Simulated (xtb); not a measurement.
**Run report: C3H10Ge3, frequency calculation (part 1 of 2)**

The run: frequency calculation of C3H10Ge3, SMILES CC#[C][GeH2][GeH2][GeH3]. Method and program: GFN2-xTB (xtb 6.7.1).

The geometry was optimised with GFN2-xTB.

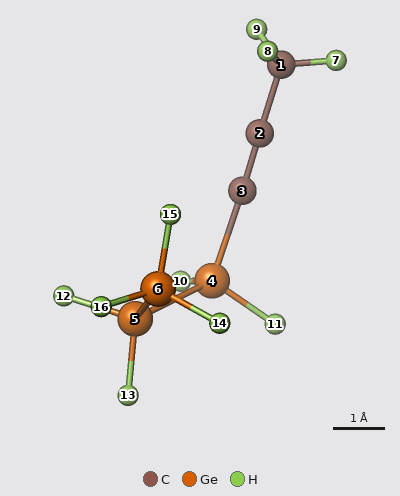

Figure 1. The input geometry (ball-and-stick view, seen at an oblique angle; atoms are numbered from 1 in the order of the input). Sticks mark near contacts. Bond lengths as drawn: C–C 1.21 to 1.45 Å, C–Ge 1.89 Å, C–H 1.09 Å, Ge–Ge 2.38 to 2.39 Å and Ge–H 1.50 to 1.52 Å.

**Input (input.xyz)**
```
16

C     -1.74689     1.47896     2.67076
C     -0.99864     0.43341     2.00854
C     -0.38008    -0.45404     1.47401
Ge     0.61631    -1.77345     0.55050
Ge     1.60995    -0.91109    -1.44858
Ge     0.34372     0.59625    -2.78592
H     -2.72537     1.10386     2.96972
H     -1.88223     2.32468     1.99681
H     -1.21065     1.81479     3.55801
H      1.63895    -2.30391     1.52568
H     -0.33352    -2.91805     0.29034
H      2.93414    -0.25650    -1.11318
H      2.05907    -2.06546    -2.32128
H     -0.83343    -0.04043    -3.46527
H     -0.23325     1.74891    -2.01803
H      1.14191     1.22210    -3.89212
```

**File xtb.inp**
```
$hess
   sccacc=0.3
$end
```

Launch command:
```bash
xtb input.xyz --hess --chrg 0 --input xtb.inp --gfn2 > out.txt 2> xtb.err
```

**The program's output**
```
* xtb version 6.7.1
   ID    Z sym.   atoms
    1    6 C      1-3
    2   32 Ge     4-6
    3    1 H      7-16

           -------------------------------------------------
          |                Calculation Setup                |
           -------------------------------------------------

          program call               : xtb input.xyz --hess --chrg 0 --input xtb.inp --gfn2
          coordinate file            : input.xyz
          omp threads                :                     1

           -------------------------------------------------
          |                 G F N 2 - x T B                 |
           -------------------------------------------------

      * Hamiltonian:
        H0-scaling (s, p, d)           1.850000    2.230000    2.230000
        zeta-weighting                 0.500000
      * Dispersion:
        s8                             2.700000
        a1                             0.520000
        a2                             5.000000
        s9                             5.000000
      * Repulsion:
        kExp                           1.500000    1.000000
        rExp                           1.000000
      * Coulomb:
        alpha                          2.000000
        third order                    shell-resolved
        anisotropic                    true
        a3                             3.000000
        a5                             4.000000
        cn-shift                       1.200000
        cn-exp                         4.000000
        max-rad                        5.000000

          ...................................................
          :                      SETUP                      :
          :.................................................:
          :  # basis functions                  52          :
          :  # atomic orbitals                  49          :
          :  # shells                           25          :
          :  # electrons                        34          :
          :  max. iterations                   250          :
          :  Hamiltonian                  GFN2-xTB          :
          :  restarted?                      false          :
          :  GBSA solvation                  false          :
          :  PC potential                    false          :
          :  electronic temp.          300.0000000     K    :
          :  accuracy                    1.0000000          :
          :  -> integral cutoff          0.2500000E+02      :
          :  -> integral neglect         0.1000000E-07      :
          :  -> SCF convergence          0.1000000E-05 Eh   :
          :  -> wf. convergence          0.1000000E-03 e    :
          :  Broyden damping             0.4000000          :
          :  net charge                          0          :
          :  unpaired electrons                  0          :
          ...................................................

 iter      E             dE          RMSdq      gap      omega  full diag
   1    -17.3874719 -0.173875E+02  0.731E+00    4.29       0.0  T
   2    -17.3337632  0.537087E-01  0.579E+00    5.30       1.0  T
   3    -17.4146043 -0.808411E-01  0.419E+00    5.22       1.0  T
   4    -17.4707031 -0.560988E-01  0.175E+00    5.28       1.0  T
   5    -17.4664009  0.430224E-02  0.147E+00    5.21       1.0  T
   6    -17.4768357 -0.104349E-01  0.326E-01    5.22       1.0  T
   7    -17.4771892 -0.353464E-03  0.170E-01    5.23       1.0  T
   8    -17.4772052 -0.160162E-04  0.737E-02    5.24       1.0  T
   9    -17.4772772 -0.719744E-04  0.240E-02    5.23       1.0  T
  10    -17.4772792 -0.200337E-05  0.105E-02    5.23       2.4  T
  11    -17.4772794 -0.166354E-06  0.153E-03    5.23      16.4  T
  12    -17.4772794 -0.460614E-08  0.545E-04    5.23      45.8  T
  13    -17.4772794  0.137028E-10  0.283E-04    5.23      88.3  T

   *** convergence criteria satisfied after 13 iterations ***

         #    Occupation            Energy/Eh            Energy/eV
      -------------------------------------------------------------
         1        2.0000           -0.6333541             -17.2344
       ...           ...                  ...                  ...
        11        2.0000           -0.4409435             -11.9987
        12        2.0000           -0.4386819             -11.9371
        13        2.0000           -0.4328348             -11.7780
        14        2.0000           -0.4190343             -11.4025
        15        2.0000           -0.4085837             -11.1181
        16        2.0000           -0.4048181             -11.0157
        17        2.0000           -0.3876262             -10.5478 (HOMO)
        18                         -0.1953334              -5.3153 (LUMO)
        19                         -0.1885935              -5.1319
        20                         -0.1779285              -4.8417
        21                         -0.1644766              -4.4756
        22                         -0.1413654              -3.8467
       ...                                ...                  ...
        49                          1.8465159              50.2463
      -------------------------------------------------------------
                  HL-Gap            0.1922928 Eh            5.2326 eV
             Fermi-level           -0.2914798 Eh           -7.9316 eV

 SCC (total)                   0 d,  0 h,  0 min,  0.014 sec
 SCC setup                      ...        0 min,  0.000 sec (  0.730%)
 Dispersion                     ...        0 min,  0.000 sec (  0.833%)
 classical contributions        ...        0 min,  0.000 sec (  0.173%)
 integral evaluation            ...        0 min,  0.002 sec ( 15.680%)
 iterations                     ...        0 min,  0.007 sec ( 49.532%)
 molecular gradient             ...        0 min,  0.004 sec ( 32.153%)
 printout                       ...        0 min,  0.000 sec (  0.825%)

         :::::::::::::::::::::::::::::::::::::::::::::::::::::
         ::                     SUMMARY                     ::
         :::::::::::::::::::::::::::::::::::::::::::::::::::::
         :: total energy             -17.235787789146 Eh    ::
         :: gradient norm              0.000098208520 Eh/a0 ::
         :: HOMO-LUMO gap              5.232554770975 eV    ::
         ::.................................................::
         :: SCC energy               -17.477232121487 Eh    ::
         :: -> isotropic ES           -0.003668158592 Eh    ::
         :: -> anisotropic ES          0.001786603986 Eh    ::
         :: -> anisotropic XC          0.009590859032 Eh    ::
         :: -> dispersion             -0.011142779401 Eh    ::
         :: repulsion energy           0.241444332341 Eh    ::
         :: add. restraining           0.000000000000 Eh    ::
         :: total charge               0.000000000000 e     ::
         :::::::::::::::::::::::::::::::::::::::::::::::::::::

           -------------------------------------------------
          |                Numerical Hessian                |
           -------------------------------------------------
step length          :   0.00500
SCC accuracy         :   0.30000
Hessian scale factor :   1.00000
frozen atoms in %    :   0.00000    0
RMS gradient         :   0.00010
estimated CPU  time      0.02 min

writing file <hessian>.

 projected vibrational frequencies (cm⁻¹)
eigval :       -0.00    -0.00    -0.00    -0.00     0.00     0.00
eigval :       -5.52    12.28    28.26    32.90    65.40   132.55
eigval :      179.71   221.45   251.58   284.59   308.43   316.21
eigval :      342.40   390.68   407.68   421.82   577.99   603.01
eigval :      637.27   683.48   792.20   826.46   865.48   868.54
eigval :      869.33  1015.47  1016.43  1063.80  1382.32  1448.53
eigval :     1449.23  1839.43  1883.12  1911.15  1920.32  1943.83
eigval :     2015.72  2018.04  2298.41  3003.77  3004.96  3011.34
           -------------------------------------------------
          |                Property Printout                |
           -------------------------------------------------

    * Orbital Energies and Occupations

         #    Occupation            Energy/Eh            Energy/eV
      -------------------------------------------------------------
         1        2.0000           -0.6333544             -17.2344
       ...           ...                  ...                  ...
         5        2.0000           -0.5889257             -16.0255
         6        2.0000           -0.5092735             -13.8580
         7        2.0000           -0.4964478             -13.5090
         8        2.0000           -0.4963011             -13.5050
         9        2.0000           -0.4473218             -12.1722
        10        2.0000           -0.4426531             -12.0452
        11        2.0000           -0.4409433             -11.9987
        12        2.0000           -0.4386818             -11.9371
        13        2.0000           -0.4328350             -11.7780
        14        2.0000           -0.4190346             -11.4025
        15        2.0000           -0.4085837             -11.1181
        16        2.0000           -0.4048182             -11.0157
        17        2.0000           -0.3876264             -10.5479 (HOMO)
        18                         -0.1953336              -5.3153 (LUMO)
        19                         -0.1885937              -5.1319
        20                         -0.1779287              -4.8417
        21                         -0.1644765              -4.4756
        22                         -0.1413652              -3.8467
        23                         -0.1253718              -3.4115
        24                         -0.1057183              -2.8767
        25                         -0.0681053              -1.8532
        26                         -0.0586301              -1.5954
        27                         -0.0354951              -0.9659
        28                         -0.0219003              -0.5959
       ...                                ...                  ...
        49                          1.8465158              50.2463
      -------------------------------------------------------------
                  HL-Gap            0.1922929 Eh            5.2326 eV
             Fermi-level           -0.2914800 Eh           -7.9316 eV

     #   Z          covCN         q      C6AA      α(0)
     1   6 C        3.753    -0.089    22.262     6.728
     2   6 C        1.962    -0.021    31.633     9.083
     3   6 C        1.878    -0.105    34.053     9.425
     4  32 Ge       3.721     0.118   169.437    23.369
     5  32 Ge       3.774     0.097   169.781    23.387
     6  32 Ge       3.767     0.084   170.076    23.408
     7   1 H        0.925     0.060     2.200     2.320
     8   1 H        0.925     0.060     2.204     2.322
     9   1 H        0.925     0.060     2.200     2.319
    10   1 H        0.936    -0.032     3.669     2.995
    11   1 H        0.936    -0.031     3.658     2.990
    12   1 H        0.934    -0.049     4.069     3.154
    13   1 H        0.934    -0.051     4.104     3.168
    14   1 H        0.938    -0.032     3.681     3.000
    15   1 H        0.938    -0.033     3.698     3.006
    16   1 H        0.938    -0.033     3.706     3.010

 Mol. C6AA /au·bohr⁶  :       5351.016015
 Mol. C8AA /au·bohr⁸  :     274377.237090
 Mol. α(0) /au        :        123.683944

Wiberg/Mayer (AO) data.
largest (>0.10) Wiberg bond orders for each atom

 ---------------------------------------------------------------------------
     #   Z sym  total        # sym  WBO       # sym  WBO       # sym  WBO
```

The xtb run behind this (16 atoms in its input) took 1.2 s of wall time on one thread of Intel Xeon at 2.7 GHz. The host was shared with other jobs.
